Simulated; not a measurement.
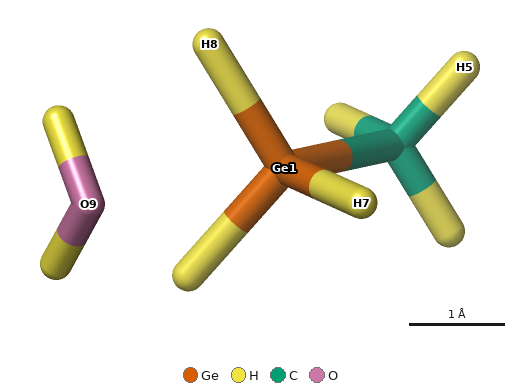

Fig. 1: The structure as given in the input (stick view, seen at a tilt; atoms are numbered from 1 in the order of the input). Sticks mark near contacts. Bond lengths as drawn: C–Ge 1.94 Å, C–H 1.10 Å, Ge–H 1.54 to 1.55 Å and H–O 0.98 Å.

Nudged elastic band, with input and output: CH8GeO

- system: CH8GeO
- method: RKS LDA/def2-mTZVP

It belongs to a series of runs on one base structure; here: band between the two ends. Figures and captions count atoms from 1; the log counts them from 0 in places.

Log
```
Engine: dft, aarch64-unknown-linux-gnu
Functional definition: SPW92
  exchange = slater_x
  correlation = pw_c
1031 factors; their error is unknown
mean field evaluation 1: about -59606.5149 eV, gradient 8.9e1 eV
mean field evaluation 2: about -59568.4298 eV, gradient 1.5e2 eV
mean field evaluation 4: about -59620.4322 eV, gradient 1.5e1 eV
mean field evaluation 8: about -59620.8641 eV, gradient 2.0e-1 eV
mean field evaluation 16: about -59620.8193 eV, gradient 1.5e-4 eV
mean field -59620.81928267 eV, -2191.0246961953 hartree, gradient 5.2e-5 eV, S^2 0.000000; 0 other end points of the search recorded, 0 dependent functions left out
the calculation of the forces begins
reference -59620.81932149 eV, -2191.0246976221 hartree; 27, 27 occupied and 76, 76 virtual orbitals, 1031 factors
1031 factors; their error is unknown
mean field evaluation 32: about -59620.8061 eV, gradient 3.0e-3 eV
mean field -59620.80614009 eV, -2191.0242132146 hartree, gradient 1.6e-5 eV, S^2 0.000000; 0 other end points of the search recorded, 0 dependent functions left out
[... from here on the field's lines of each further geometry are left out, up to the last ...]
NEB iter   1: max|band force component| = 6.052e0 eV/Å  barrier→ = 3.3319 eV  barrier← = 3.3188 eV  Δτ_max = 0.2000 Å  (196 SCF iters)
NEB iter   2: max|band force component| = 2.322e0 eV/Å  barrier→ = 2.4166 eV  barrier← = 2.4035 eV  Δτ_max = 0.2000 Å  (169 SCF iters)
NEB iter   3: max|band force component| = 3.824e0 eV/Å  barrier→ = 1.8632 eV  barrier← = 1.8501 eV  Δτ_max = 0.1003 Å  (161 SCF iters)
NEB iter   4: max|band force component| = 7.630e-1 eV/Å  barrier→ = 1.5886 eV  barrier← = 1.5754 eV  Δτ_max = 0.1993 Å  (149 SCF iters)
NEB iter   5: max|band force component| = 5.881e-1 eV/Å  barrier→ = 1.2143 eV  barrier← = 1.2011 eV  Δτ_max = 0.1986 Å  (153 SCF iters)
NEB iter   6: max|band force component| = 1.162e0 eV/Å  barrier→ = 1.0558 eV  barrier← = 1.0427 eV  CI = image 2  Δτ_max = 0.2000 Å  (146 SCF iters)
NEB iter   7: max|band force component| = 1.722e0 eV/Å  barrier→ = 1.6186 eV  barrier← = 1.6055 eV  CI = image 2  Δτ_max = 0.1014 Å  (152 SCF iters)
NEB iter   8: max|band force component| = 1.217e0 eV/Å  barrier→ = 1.7243 eV  barrier← = 1.7111 eV  CI = image 2  Δτ_max = 0.2000 Å  (147 SCF iters)
NEB iter   9: max|band force component| = 1.891e0 eV/Å  barrier→ = 1.8216 eV  barrier← = 1.8085 eV  CI = image 2  Δτ_max = 0.0980 Å  (152 SCF iters)
NEB iter  10: max|band force component| = 7.805e-1 eV/Å  barrier→ = 1.7172 eV  barrier← = 1.7040 eV  CI = image 2  Δτ_max = 0.1301 Å  (148 SCF iters)
NEB iter  11: max|band force component| = 2.155e-1 eV/Å  barrier→ = 1.6915 eV  barrier← = 1.6784 eV  CI = image 2  Δτ_max = 0.0540 Å  (147 SCF iters)
NEB iter  12: max|band force component| = 1.301e-1 eV/Å  barrier→ = 1.6820 eV  barrier← = 1.6689 eV  CI = image 2  Δτ_max = 0.1091 Å  (150 SCF iters)
NEB iter  13: max|band force component| = 2.838e-1 eV/Å  barrier→ = 1.6663 eV  barrier← = 1.6532 eV  CI = image 2  Δτ_max = 0.0544 Å  (152 SCF iters)
NEB iter  14: max|band force component| = 2.941e-1 eV/Å  barrier→ = 1.6562 eV  barrier← = 1.6431 eV  CI = image 2  Δτ_max = 0.1087 Å  (154 SCF iters)
NEB iter  15: max|band force component| = 2.177e-1 eV/Å  barrier→ = 1.6290 eV  barrier← = 1.6159 eV  CI = image 2  Δτ_max = 0.1998 Å  (148 SCF iters)
NEB iter  16: max|band force component| = 1.428e-1 eV/Å  barrier→ = 1.5838 eV  barrier← = 1.5707 eV  CI = image 2  Δτ_max = 0.1999 Å  (148 SCF iters)
NEB iter  17: max|band force component| = 2.167e-1 eV/Å  barrier→ = 1.5616 eV  barrier← = 1.5485 eV  CI = image 2  Δτ_max = 0.1001 Å  (150 SCF iters)
NEB iter  18: max|band force component| = 2.113e-1 eV/Å  barrier→ = 1.5454 eV  barrier← = 1.5322 eV  CI = image 2  Δτ_max = 0.0997 Å  (152 SCF iters)
NEB iter  19: max|band force component| = 2.183e-1 eV/Å  barrier→ = 1.5406 eV  barrier← = 1.5275 eV  CI = image 2  Δτ_max = 0.1003 Å  (150 SCF iters)
NEB iter  20: max|band force component| = 1.344e-1 eV/Å  barrier→ = 1.5354 eV  barrier← = 1.5223 eV  CI = image 2  Δτ_max = 0.0999 Å  (150 SCF iters)
NEB iter  21: max|band force component| = 1.023e-1 eV/Å  barrier→ = 1.5337 eV  barrier← = 1.5206 eV  CI = image 2  Δτ_max = 0.1001 Å  (148 SCF iters)
NEB iter  22: max|band force component| = 1.196e-1 eV/Å  barrier→ = 1.5325 eV  barrier← = 1.5193 eV  CI = image 2  Δτ_max = 0.0501 Å  (152 SCF iters)
NEB iter  23: max|band force component| = 9.312e-2 eV/Å  barrier→ = 1.5318 eV  barrier← = 1.5186 eV  CI = image 2  Δτ_max = 0.0501 Å  (155 SCF iters)
NEB iter  24: max|band force component| = 1.002e-1 eV/Å  barrier→ = 1.5313 eV  barrier← = 1.5181 eV  CI = image 2  Δτ_max = 0.1003 Å  (154 SCF iters)
NEB iter  25: max|band force component| = 8.268e-2 eV/Å  barrier→ = 1.5310 eV  barrier← = 1.5179 eV  CI = image 2  Δτ_max = 0.0990 Å  (153 SCF iters)
NEB iter  26: max|band force component| = 9.832e-2 eV/Å  barrier→ = 1.5309 eV  barrier← = 1.5178 eV  CI = image 2  Δτ_max = 0.0500 Å  (149 SCF iters)
NEB iter  27: max|band force component| = 5.237e-2 eV/Å  barrier→ = 1.5310 eV  barrier← = 1.5178 eV  CI = image 2  Δτ_max = 0.0500 Å  (154 SCF iters)
the calculation of the forces begins
reference -59620.77391090 eV, -2191.0230288135 hartree; 27, 27 occupied and 76, 76 virtual orbitals, 1031 factors
1031 factors; their error is unknown
mean field evaluation 1184: about -59619.2882 eV, gradient 2.2e-5 eV
mean field -59619.28822479 eV, -2190.9684308559 hartree, gradient 1.9e-5 eV, S^2 0.000000; 1 other end points of the search recorded, 0 dependent functions left out
the calculation of the forces begins
reference -59619.28826277 eV, -2190.9684322517 hartree; 27, 27 occupied and 76, 76 virtual orbitals, 1031 factors
NEB iter  28: max|band force component| = 2.942e-2 eV/Å  barrier→ = 1.5311 eV  barrier← = 1.5179 eV  CI = image 2  Δτ_max = 0.0000 Å  (298 SCF iters)
```

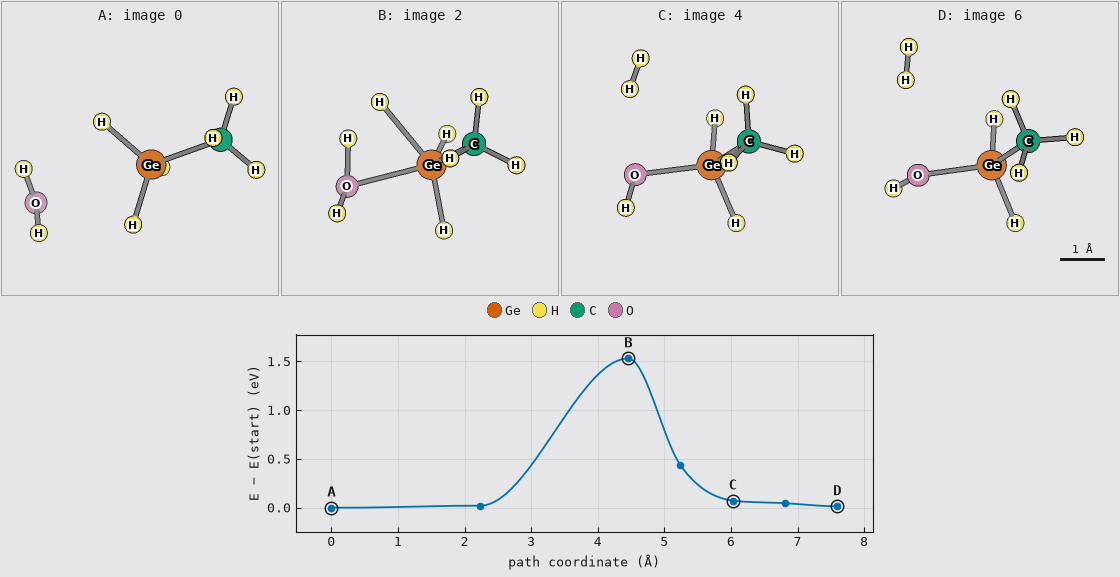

Fig. 2: Images of the last band (counted from 0; ball-and-stick, seen at a tilt) above the energy along the path; the line is a cubic interpolation that uses the forces. The highest image is number 2, 1.531 eV above the start and 1.518 eV above the end (the climbing image); the end lies 0.013 eV above the start. The path is 7.59 Å long. The band converged in 28 iterations.

```
Total energy: -59619.28826277 eV, -2190.9684322517 hartree
Atom 0 at    -0.262794     0.358761    -0.377258 Å, force    -0.008371     0.013876    -0.000712 eV/Å
Atom 1 at    -0.025752     0.677125     1.514953 Å, force     0.021812    -0.013456     0.002293 eV/Å
Atom 2 at     1.601053    -0.182411    -0.423707 Å, force    -0.003667    -0.000646     0.009522 eV/Å
Atom 3 at     1.706780    -1.185214     0.018495 Å, force     0.000231    -0.000394    -0.001154 eV/Å
Atom 4 at     1.955931    -0.229589    -1.465385 Å, force    -0.002312     0.001506     0.001064 eV/Å
Atom 5 at     2.220272     0.513335     0.159050 Å, force    -0.000948     0.000030    -0.001236 eV/Å
Atom 6 at    -0.579093     1.854913    -0.552851 Å, force     0.001324     0.001646    -0.011676 eV/Å
Atom 7 at    -0.945462    -0.389963    -1.574563 Å, force     0.004716     0.002125    -0.001300 eV/Å
Atom 8 at    -1.655647    -0.516189     0.801255 Å, force     0.022077    -0.022670     0.025345 eV/Å
Atom 9 at    -1.604963    -1.498311     0.781847 Å, force    -0.011290    -0.003740    -0.009568 eV/Å
Atom 10 at    -0.896626    -0.032157     1.539966 Å, force    -0.023571     0.021724    -0.012578 eV/Å
Dipole moment:     0.163125    -0.351080    -0.076503 e Å
this run last wrote the band of iteration 28 to [file]
```

The last band as extended XYZ (Å, eV, eV/Å)
```
11
Properties=species:S:1:pos:R:3:forces:R:3 image=0 energy=-59620.81928
Ge    0.2407    0.1021   -0.0778    0.0033   0.0032   0.0016
H     0.2273   -0.1604    1.4470    0.0001   0.0002  -0.0026
C     2.0713    0.0007   -0.7252    0.0009   0.0002   0.0002
H     2.5059   -0.9885   -0.5184    0.0000   0.0010  -0.0001
H     2.1090    0.1726   -1.8113   -0.0006  -0.0005   0.0019
H     2.6987    0.7610   -0.2363   -0.0012  -0.0015  -0.0011
H    -0.3675    1.4839   -0.3671   -0.0003  -0.0006   0.0002
H    -0.6063   -0.9941   -0.7635   -0.0023  -0.0014   0.0004
O    -2.6113    0.0223    1.0658    0.0092  -0.0242   0.0021
H    -2.6607   -0.8069    0.5507    0.0031   0.0215   0.0156
H    -2.0936   -0.2224    1.8580   -0.0122   0.0020  -0.0181
11
Properties=species:S:1:pos:R:3:forces:R:3 image=1 energy=-59620.80053
Ge    0.1724    0.5905   -0.2997   -0.0023  -0.0110  -0.0098
H    -0.1294    0.7008    1.2161   -0.0076   0.0051   0.0034
C     1.9528   -0.1137   -0.5811    0.0002  -0.0084  -0.0032
H     2.0452   -1.1170   -0.1402   -0.0008   0.0074  -0.0013
H     2.1716   -0.1857   -1.6567    0.0013  -0.0014   0.0077
H     2.7052    0.5404   -0.1172    0.0005  -0.0008  -0.0014
H     0.0058    1.9915   -0.9188   -0.0002   0.0033   0.0025
H    -0.8931   -0.3465   -0.9143    0.0008   0.0092   0.0034
O    -2.3811   -1.0878    1.5681    0.0021   0.0024  -0.0046
H    -2.4560   -1.1899    0.5998   -0.0030  -0.0057  -0.0012
H    -1.6797   -0.4122    1.6658    0.0091   0.0000   0.0045
11
Properties=species:S:1:pos:R:3:forces:R:3 image=2 energy=-59619.28822
Ge   -0.2628    0.3588   -0.3773   -0.0084   0.0139  -0.0007
H    -0.0258    0.6771    1.5150    0.0218  -0.0135   0.0023
C     1.6011   -0.1824   -0.4237   -0.0037  -0.0006   0.0095
H     1.7068   -1.1852    0.0185    0.0002  -0.0004  -0.0012
H     1.9559   -0.2296   -1.4654   -0.0023   0.0015   0.0011
H     2.2203    0.5133    0.1590   -0.0009   0.0000  -0.0012
H    -0.5791    1.8549   -0.5529    0.0013   0.0016  -0.0117
H    -0.9455   -0.3900   -1.5746    0.0047   0.0021  -0.0013
O    -1.6556   -0.5162    0.8013    0.0221  -0.0227   0.0253
H    -1.6050   -1.4983    0.7818   -0.0113  -0.0037  -0.0096
H    -0.8966   -0.0322    1.5400   -0.0236   0.0217  -0.0126
11
Properties=species:S:1:pos:R:3:forces:R:3 image=3 energy=-59620.38438
Ge   -0.3958    0.2242   -0.5299   -0.1780  -0.1902  -0.2204
H     0.0639    0.7172    1.8594    0.1043   0.1006   0.4408
C     1.5043   -0.2251   -0.4132   -0.1204  -0.0441   0.0384
H     1.6664   -1.2302    0.0029   -0.0357  -0.0361   0.0231
H     1.9022   -0.2272   -1.4430   -0.0534  -0.0017   0.0525
H     2.0968    0.4879    0.1804   -0.1725   0.0016   0.0394
H    -0.6192    1.7505   -0.4486   -0.0747  -0.1628   0.0900
H    -0.9479   -0.3465   -1.8420    0.0164   0.0055  -0.3612
O    -1.6047   -0.5206    0.6207    0.0730  -0.0192  -0.2492
H    -1.5874   -1.4970    0.6358    0.0376  -0.0123  -0.1805
H    -0.5650    0.2371    1.7993    0.4035   0.3586   0.3271
11
Properties=species:S:1:pos:R:3:forces:R:3 image=4 energy=-59620.74723
Ge   -0.4413    0.2031   -0.6911   -0.0031   0.0075  -0.0204
H     0.1825    0.8072    2.3340    0.0161   0.0237   0.0744
C     1.4277   -0.2553   -0.4492   -0.0256  -0.0123  -0.0252
H     1.5331   -1.3002   -0.1194   -0.0129  -0.0092  -0.0082
H     1.9676   -0.1420   -1.4024    0.0140   0.0027   0.0146
H     1.9011    0.3905    0.3043   -0.0349  -0.0129   0.0155
H    -0.7065    1.7014   -0.4588   -0.0184  -0.0087  -0.0176
H    -0.9439   -0.2477   -2.0840    0.0016  -0.0032  -0.0366
O    -1.4938   -0.5804    0.5344    0.0148  -0.0170  -0.0060
H    -1.5532   -1.5476    0.4182    0.0095  -0.0034  -0.0282
H    -0.3597    0.3412    2.0358    0.0388   0.0328   0.0376
11
Properties=species:S:1:pos:R:3:forces:R:3 image=5 energy=-59620.77387
Ge   -0.4071    0.1277   -0.7588    0.0037  -0.0120  -0.0039
H     0.1806    0.7820    2.5836   -0.0068   0.0134   0.0024
C     1.4687   -0.1997   -0.4552   -0.0011  -0.0010   0.0038
H     1.6172   -1.2668   -0.2315    0.0019   0.0010  -0.0142
H     2.0731    0.0640   -1.3361    0.0056   0.0141  -0.0012
H     1.8239    0.3852    0.4056   -0.0057  -0.0079   0.0059
H    -0.7657    1.6283   -0.6578   -0.0051  -0.0045  -0.0037
H    -0.9060   -0.4499   -2.1068   -0.0015  -0.0089  -0.0023
O    -1.2709   -0.7312    0.5574    0.0334  -0.0108   0.0159
H    -1.9829   -1.3111    0.2313   -0.0353   0.0199  -0.0191
H    -0.3172    0.3419    2.1901    0.0109  -0.0034   0.0163
11
Properties=species:S:1:pos:R:3:forces:R:3 image=6 energy=-59620.80614
Ge   -0.3597    0.0458   -0.7724    0.0108   0.0087  -0.0005
H    -0.0787    0.9473    2.5475   -0.0089  -0.0127  -0.0069
C     1.5183   -0.2382   -0.4749   -0.0040  -0.0010  -0.0046
H     1.7288   -1.3178   -0.4896    0.0074  -0.0005  -0.0025
H     2.1295    0.2518   -1.2470    0.0034   0.0033  -0.0003
H     1.8042    0.1589    0.5101   -0.0023   0.0002   0.0025
H    -0.7949    1.5186   -0.5636    0.0024  -0.0031   0.0014
H    -0.8368   -0.4398   -2.1645   -0.0034  -0.0067  -0.0006
O    -1.1122   -0.9809    0.4902   -0.0069   0.0025   0.0021
H    -2.0875   -0.9601    0.4650   -0.0072  -0.0008   0.0044
H    -0.3973    0.3849    2.1209    0.0086   0.0102   0.0049
```

The run was set up as follows.

Input
```yaml
crystal:
  periodic: [false, false, false]
  atoms:
    - { symbol: Ge, position_ang: [0.240697, 0.102095, -0.077803] }
    - { symbol: H, position_ang: [0.227307, -0.160357, 1.447034] }
    - { symbol: C, position_ang: [2.071337, 0.000733, -0.72519] }
    - { symbol: H, position_ang: [2.50595, -0.988513, -0.518412] }
    - { symbol: H, position_ang: [2.109044, 0.172592, -1.811331] }
    - { symbol: H, position_ang: [2.698708, 0.761013, -0.23629] }
    - { symbol: H, position_ang: [-0.367474, 1.483888, -0.367124] }
    - { symbol: H, position_ang: [-0.606287, -0.994108, -0.763529] }
    - { symbol: O, position_ang: [-2.61133, 0.022283, 1.065785] }
    - { symbol: H, position_ang: [-2.660674, -0.80694, 0.550709] }
    - { symbol: H, position_ang: [-2.093579, -0.222386, 1.857952] }
basis:
  gaussian: { orbitals: def2-mTZVP }
hamiltonian:
  xc: lda
neb:
  order_check: false
  images: 5
  f_tol: 0.05
  max_iterations: 60
  final_atoms:
    - { symbol: Ge, position_ang: [-0.35974267, 0.04577925, -0.77237623] }
    - { symbol: H, position_ang: [-0.07870021, 0.94725694, 2.54749679] }
    - { symbol: C, position_ang: [1.51833051, -0.2382476, -0.47491382] }
    - { symbol: H, position_ang: [1.72883031, -1.31784635, -0.48955758] }
    - { symbol: H, position_ang: [2.12945245, 0.25183581, -1.24699194] }
    - { symbol: H, position_ang: [1.8041588, 0.1588521, 0.51009879] }
    - { symbol: H, position_ang: [-0.79487035, 1.5185643, -0.56360278] }
    - { symbol: H, position_ang: [-0.83683948, -0.43976991, -2.16447275] }
    - { symbol: O, position_ang: [-1.11216607, -0.98091035, 0.49017337] }
    - { symbol: H, position_ang: [-2.08749534, -0.96008047, 0.46503505] }
    - { symbol: H, position_ang: [-0.39725895, 0.38486628, 2.12091212] }
  initial_path:
    images:
      - { positions_ang: [[0.240697, 0.102095, -0.077803], [0.227307, -0.160357, 1.447034], [2.071337, 0.000733, -0.72519], [2.50595, -0.988513, -0.518412], [2.109044, 0.172592, -1.811331], [2.698708, 0.761013, -0.23629], [-0.367474, 1.483888, -0.367124], [-0.606287, -0.994108, -0.763529], [-2.61133, 0.022283, 1.065785], [-2.660674, -0.80694, 0.550709], [-2.093579, -0.222386, 1.857952]] }
      - { positions_ang: [[0.16054386, 0.06812146, -0.05206429], [0.14785061, -0.10939481, 1.59781072], [1.99835355, 0.00133009, -0.69755292], [2.40420385, -1.00677646, -0.60314751], [2.04161366, 0.29307379, -1.74596798], [2.63246465, 0.68006577, -0.12513786], [-0.48715624, 1.41164208, -0.41675752], [-0.64647078, -1.08354841, -0.6844209], [-2.39688981, 0.01413595, 0.92399488], [-2.6103762, -0.74778416, 0.38822389], [-1.73043814, -0.15056532, 1.83682049]] }
      - { positions_ang: [[0.08039072, 0.03414793, -0.02632557], [0.06839421, -0.05843262, 1.74858744], [1.9253701, 0.00192719, -0.66991585], [2.3024577, -1.02503993, -0.68788303], [1.97418331, 0.41355558, -1.68060495], [2.56622129, 0.59911855, -0.01398571], [-0.60683848, 1.33939617, -0.46639104], [-0.68665457, -1.17298883, -0.60531281], [-2.18244962, 0.00598891, 0.78220476], [-2.5600784, -0.68862831, 0.22573877], [-1.36729728, -0.07874463, 1.81568899]] }
      - { positions_ang: [[0.00023758, 0.00017439, -0.00058686], [-0.01106218, -0.00747043, 1.89936416], [1.85238664, 0.00252428, -0.64227877], [2.20071155, -1.04330339, -0.77261854], [1.90675297, 0.53403737, -1.61524193], [2.49997794, 0.51817132, 0.09716643], [-0.72652073, 1.26715025, -0.51602456], [-0.72683835, -1.26242924, -0.52620471], [-1.96800943, -0.00215814, 0.64041464], [-2.5097806, -0.62947247, 0.06325366], [-1.00415641, -0.00692395, 1.79455748]] }
      - { positions_ang: [[-0.11975584, 0.01537601, -0.25784998], [-0.03360819, 0.31077202, 2.11540837], [1.7410346, -0.07773301, -0.58649045], [2.0434178, -1.13481771, -0.67826489], [1.98098613, 0.43997018, -1.49249193], [2.26803823, 0.39839825, 0.23481055], [-0.74930393, 1.35095493, -0.53188397], [-0.76350539, -0.98820946, -1.07229406], [-1.68272831, -0.32840888, 0.59033422], [-2.36901884, -0.73967513, 0.19718079], [-0.80185726, 0.12367279, 1.90334236]] }
      - { positions_ang: [[-0.23974925, 0.03057763, -0.51511311], [-0.0561542, 0.62901448, 2.33145258], [1.62968255, -0.1579903, -0.53070214], [1.88612406, -1.22633203, -0.58391124], [2.05521929, 0.34590299, -1.36974194], [2.03609851, 0.27862517, 0.37245467], [-0.77208714, 1.43475962, -0.54774337], [-0.80017244, -0.71398969, -1.6183834], [-1.39744719, -0.65465961, 0.5402538], [-2.22825709, -0.8498778, 0.33110792], [-0.5995581, 0.25426954, 2.01212724]] }
      - { positions_ang: [[-0.35974267, 0.04577925, -0.77237623], [-0.07870021, 0.94725694, 2.54749679], [1.51833051, -0.2382476, -0.47491382], [1.72883031, -1.31784635, -0.48955758], [2.12945245, 0.25183581, -1.24699194], [1.8041588, 0.1588521, 0.51009879], [-0.79487035, 1.5185643, -0.56360278], [-0.83683948, -0.43976991, -2.16447275], [-1.11216607, -0.98091035, 0.49017337], [-2.08749534, -0.96008047, 0.46503505], [-0.39725895, 0.38486628, 2.12091212]] }
```

Launch command:
```bash
dft run input.yaml --threads 2 --pin off --max-ram 3072MiB --backend cpu --events-out ev --progress --plain --runs-dir out
```

Results in brief

- outcome: converged
- highest image above the start: 1.531 eV
- highest image above the end: 1.518 eV
- hardware: 2 threads of Arm Neoverse V1, 24 GiB of memory available, shared host
- wall time: 2.7 min (CPU time 5.2 min)
- peak memory: 0.14 GiB

Notes

Whether the highest image is a saddle point, and of what order, was not checked.
